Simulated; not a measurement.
**Run report: Mg, single-point calculation**

Mg (2 atoms in the cell), computed with DFT, PBEsol, plane waves, norm-conserving potentials, no spin polarisation.

The structure was built on a prototype by a generator; it need not be a known phase. The run did not end well.

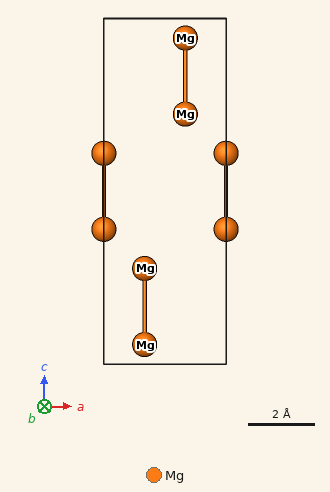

The input geometry (ball-and-stick view of the cell 3 times as large as that of the calculation, set on its symmetry axes, along the b axis). An atom can appear more than once, as a periodic image. Near neighbours in the periodic cell (some may lie outside the picture): Mg has 1 Mg at 2.33 Å.

Input
```yaml
crystal:
  lattice:
    - [0.0, 3.0606187252, 3.0606187252]
    - [3.0606187252, 0.0, 3.0606187252]
    - [3.0606187252, 3.0606187252, 0.0]
  atoms:
    - { symbol: Mg, position: [-0.17, -0.11, -0.11] }
    - { symbol: Mg, position: [0.17, 0.11, 0.11] }
kpoints:
  mp_grid: { grid: [9, 9, 9] }
scf:
  occupations: { method: fermi_dirac, width: 0.05 }
  max_iter: 5
hamiltonian:
  xc: pbesol
  pseudopotentials: { kind: nc }
output:
  forces: true
  stress: true
  eigenvalues: true
  populations: true
```

Machine: 1 thread of Intel Xeon (Sapphire Rapids), 192 GiB of memory available, shared host.

Run as:
```bash
dft run input.yaml --threads 1 --pin off --max-ram 2048MiB --backend cpu --events-out ev --progress --plain --runs-dir out
```

Output
```
Engine: dft, x86_64-unknown-linux-gnu
Pseudopotentials: kind: nc
Pseudopotential: Mg, nc, valence charge 10, recommended cutoff 1142.878222 eV (normal), Mg.nc.paw (PseudoDojo's, or run here from an input of PseudoDojo's: the run reads no file of this project's for it)
Functional definition: PBEsol
  exchange = pbesol_x
  correlation = pbesol_c
Crystal: 2 atoms, lattice volume = 57.340 Å³
Basis set: ecut = 1142.878222 eV, 5029 PW (Γ), exchange–correlation on 96×96×96 points (8 copies of the dense FFT grid, shifted against one another)
Bands: 14, of which v1, the nominal top of the filled ones, is band 10 counted from 1 (9 counted from 0)
Symmetry: 12 space group operations
Space group: R-3m (ITA 166), of the structure as read, at distance tolerance 3.9e-5 Å
k-points: 85 of 729
Non-local potential: Mg, projectors of the file, l = 0: 2, l = 1: 2
Initial density: superposition of atomic densities (chi_scale 0.1, normalization cell)
Initial wavefunctions: pseudopotential atomic-orbital guess
Functional: x = pbesol(κ = 0.804, μ = 0.12345679012345678), c = pbesol(β = 0.046)
SCF iter   1: F=—  HF=-3225.347879 eV  |F-HF|=—  |Δ(HF+E_count)|=         —  Δρ=8.36e-3  dr2=5.54e-2  ethr=3.10e-3  ⟨swp⟩=5.9  Hψ=7176  notcnv=0
preconditioner: auto → Kerker (q_TF=auto, 2.289 Å⁻¹)  [metal: Δε(μ)=0.033 eV  Ē_g=5.775 eV  σ=0.050 eV  W_gap=0.16  n_scr=14 (ndim 8)  ℏωp=9.8 eV  f_vac=0.000  D(μ)=0.84/eV (n_scr^D=0)]
SCF iter   2: F=—  HF=-3225.342451 eV  |F-HF|=—  |Δ(HF+E_count)|=   5.43e-3  Δρ=5.71e-3  dr2=2.81e-2  ethr=2.77e-4  ⟨swp⟩=1.4  Hψ=1912  notcnv=0
SCF iter   3: F=—  HF=-3225.335345 eV  |F-HF|=—  |Δ(HF+E_count)|=   7.11e-3  Δρ=1.07e-3  dr2=1.18e-3  ethr=1.41e-4  ⟨swp⟩=4.2  Hψ=7881  notcnv=0
SCF iter   4: F=—  HF=-3225.334986 eV  |F-HF|=—  |Δ(HF+E_count)|=   3.59e-4  Δρ=3.45e-4  dr2=8.66e-5  ethr=5.92e-6  ⟨swp⟩=3.7  Hψ=6441  notcnv=0
SCF iter   5: F=—  HF=-3225.335021 eV  |F-HF|=—  |Δ(HF+E_count)|=   3.44e-5  Δρ=8.62e-5  dr2=5.62e-6  ethr=4.33e-7  ⟨swp⟩=3.0  Hψ=5719  notcnv=0
```

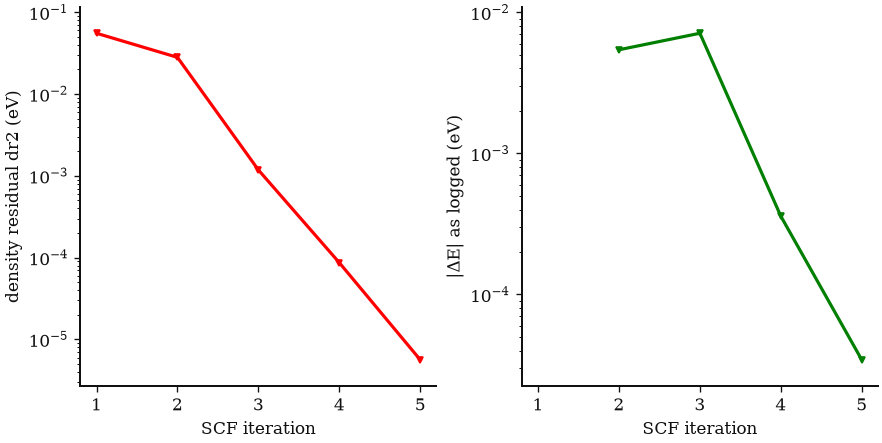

Convergence of the self-consistent field: density residual dr2 and size of the energy change against the SCF iteration. The residual is still falling at the last step (down to 6 × 10⁻⁶), so the run was stopped before it got there.

```
Error: did not converge after 5 iterations: dr2 = 5.62e-6 (threshold 1.00e-7), under the density mixer `msr1`, which `scf.mixing.algorithm: auto` chose by the deck's other keys (type `scf.mixing.algorithm: msr1` to keep it); raise `scf.max_iter`, which need not help a stalled SCF, or adjust the mixing (`scf.mixing`) or, under a smearing, its width (`scf.occupations.width`, in either direction: another width is another result); this SCF holds its density and magnetisation to the symmetry operations that it keeps, and cannot end on a state that breaks one of them: if the state sought breaks one, re-run with `crystal.symmetry.detect: false`, without `crystal.symmetry.time_reversal: true`, on a non-collinear deck whose state breaks time reversal, with `crystal.symmetry.time_reversal: false` beside it (there exact exchange or a DFT+U term alone can polarise the run; a magnetic state wants starting moments), where the deck allows it (that run may end on another state, and need not converge either); this run sums exchange and correlation on more points than the dense box has (`basis.xc_grid`), where a deck that converges on the dense box may not converge: try another level (where the key is left out runs that use forces, runs that use the stress, dielectric runs by a finite field, finite-displacement phonons, runs of phonons.displacement_patterns under a GGA or a meta-GGA, phonons by method: dfpt, dielectric runs by the response, runs on support functions, runs on PAW files under a meta-GGA or a hybrid on one, runs at kind: all_electron or under a hybrid on a GGA, runs under a text's formulas of a gradient, and runs on PAW files that evaluate rPW86 or Becke's exchange or LYP's correlation can take a finer level, which can go by the root key accuracy; a number is taken as typed), or, where it is served, `1`, the dense box, on which forces and the stress change with where the atoms sit on the grid; a lower level also moves a field's Born charges, by the response (dielectric, § Limitations, in the input reference) or by a finite field; under a meta-GGA, try another mixer (`scf.mixing.algorithm: anderson` or `broyden`); mind that the stability of the state on which such a run converges can go unchecked at the default of `scf.lower_state_search`; see `basis.xc_grid`, Limitations — the other mixer that `auto` picks from is left to try (`scf.mixing.algorithm: broyden`); it can need more iterations, either can converge an SCF that the other leaves open, and the two can end on different states; the input reference at `scf.mixing.algorithm` says more, and from which start to try it
```

What the run reported

```tsv
quantity	value
outcome	not converged
space group (tolerance 0.01 Å)	R-3m (166)
wall time	6.7 s
peak memory	0.48 GiB
```

Diagnosis

A setting was made wrong on purpose: too few SCF iterations. The cap is below what the field needs. The run did not converge: “did not converge after 5 iterations: dr2 = 5.62e-6 (threshold 1.00e-7), under the density mixer `msr1`, which `scf.mixing.algorithm: auto` chose by the deck's other keys (type `scf.mixing.algorithm: msr1` to keep it) …” Its last values are not results.
